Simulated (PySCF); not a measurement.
Run report: H2, geometry relaxation

H2, computed with RKS PBE0-D4/def2-TZVP, density fitting (PySCF 2.14.0).

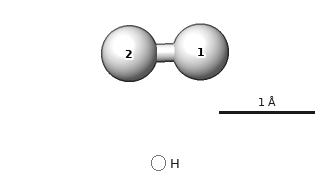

The starting structure (ball-and-stick view, seen at a tilt; atoms are numbered from 1 in the order of the input). Bond lengths as drawn: H–H 0.75 Å.

## Key numbers

```csv
quantity,value
outcome,converged
total energy,−31.7908 eV
largest force (length of the vector) at the end,under 0.001 eV/Å
hardware,"4 threads of AMD EPYC, 23 GiB of memory available, shared host"
wall time,1 s (CPU time 1.9 s)
peak memory,0.17 GiB
```

## Input file
```python
import json, numpy as np
from pyscf import gto, scf, dft, mp, cc
EV, BOHR = 27.211386245988, 0.529177210903
mol = gto.M(atom="""
H 0.695790 0.274318 -1.620292
H 0.962100 -0.367850 -1.335327
""", basis="def2-tzvp", charge=0, spin=0, max_memory=7225, verbose=0)
def mean_field(mol, dm=None):
    mf = dft.RKS(mol, xc="pbe0").density_fit()
    mf.conv_tol = 1e-9; mf.grids.level = 4
    mf.kernel(dm0=dm)
    if not mf.converged: mf = mf.newton().run(mf.mo_coeff, mf.mo_occ)
    assert mf.converged
    return mf
def d4(mol):
    from pyscf.dispersion.dftd4 import DFTD4Dispersion
    real = gto.M(atom=[(mol.atom_pure_symbol(i), mol.atom_coord(i)) for i in range(2)], unit='B', charge=mol.charge, spin=None, basis='def2-svp', verbose=0)
    r = DFTD4Dispersion(real, xc="pbe0", atm=True).get_dispersion(grad=True); return r["energy"], r["gradient"]
def energy_and_gradient(mol, dm=None):
    mf = mean_field(mol, dm); e, g = d4(mol)
    return mf, (mf.e_tot + e) * EV, (mf.nuc_grad_method().kernel()[:2] + g) * EV / BOHR
out = {}
# rational-function steps on a BFGS-updated Hessian; the first Hessian (eV/A^2) comes from GFN2-xTB
H = np.load("h0.npy"); x = mol.atom_coords(unit="A").ravel(); dm = old = None; trust = 0.2; steps = []
for it in range(90):
    mol.set_geom_(x.reshape(-1, 3), unit="A"); mf, e, g = energy_and_gradient(mol, dm); g = g.ravel(); dm = mf.make_rdm1()
    print(f"relax step {it + 1}: E = {e:.6f} eV, largest force component {abs(g).max():.4f} eV/A", flush=True); steps.append([e, x.reshape(-1, 3).tolist(), (-g).reshape(-1, 3).tolist()])
    if abs(g).max() < 0.008: out['converged'] = True; break
    if old is not None:
        s, z = x - old[0], g - old[1]
        if s @ z > 1e-8: H = H + np.outer(z, z) / (s @ z) - np.outer(H @ s, H @ s) / (s @ H @ s)
        trust = max(0.03, trust / 2) if e > old[2] + 1e-4 else min(0.35, trust * 1.3)
    w, V = np.linalg.eigh(H); w = np.maximum(abs(w), 0.08); f = V.T @ g; M = np.diag(np.append(w, 0.0)); M[-1, :-1] = M[:-1, -1] = f
    dx = V @ (-f / (w - np.linalg.eigvalsh(M)[0])); big = np.linalg.norm(dx.reshape(-1, 3), axis=1).max(); dx *= min(1, trust / big)
    old = (x, g, e); x = x + dx
out.update(energy=e, forces=steps[-1][2], positions=steps[-1][1], steps=steps)
out['s2'] = mf.spin_square()[0]; out['nelec'] = mol.nelec
print(f"Total energy {out['energy']:.6f} eV, <S^2> {out['s2']:.4f}")
json.dump(out, open("out.json", "w"), default=float)
```

Run as:
```bash
OMP_NUM_THREADS=4 python run.py
```

## The program's output
```
relax step 1: E = -31.790298 eV, largest force component 0.1607 eV/A
relax step 2: E = -31.790789 eV, largest force component 0.0237 eV/A
relax step 3: E = -31.790800 eV, largest force component 0.0004 eV/A
```

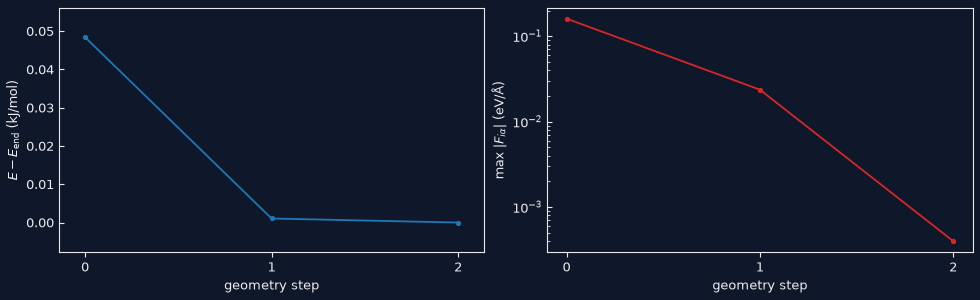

Progress of the relaxation, step by step (the first geometry is step 0 here and step 1 in the log). No atom moves by more than 0.005 Å after the best rigid fit. Distances before and after: H1–H2 0.751 → 0.746 Å. Over 2 geometry steps the energy falls by 0.05 kJ/mol. Largest force component: 0.16 eV/Å at the start, 0.0004 eV/Å at the end. (Atoms are counted from 1 in the order of the input.)

```
Total energy -31.790800 eV, <S^2> 0.0000
```

## Trajectory as extended XYZ (Å, eV, eV/Å), 3 frames, from step=1 to step=3
```
2
Properties=species:S:1:pos:R:3:forces:R:3 step=1 energy=-31.79030
H     0.6958    0.2743   -1.6203    0.0667  -0.1607   0.0713
H     0.9621   -0.3679   -1.3353   -0.0667   0.1607  -0.0713
2
Properties=species:S:1:pos:R:3:forces:R:3 step=2 energy=-31.79079
H     0.6969    0.2717   -1.6191   -0.0098   0.0237  -0.0105
H     0.9610   -0.3653   -1.3365    0.0098  -0.0237   0.0105
2
Properties=species:S:1:pos:R:3:forces:R:3 step=3 energy=-31.79080
H     0.6967    0.2721   -1.6193    0.0002  -0.0004   0.0002
H     0.9612   -0.3656   -1.3363   -0.0002   0.0004  -0.0002
```
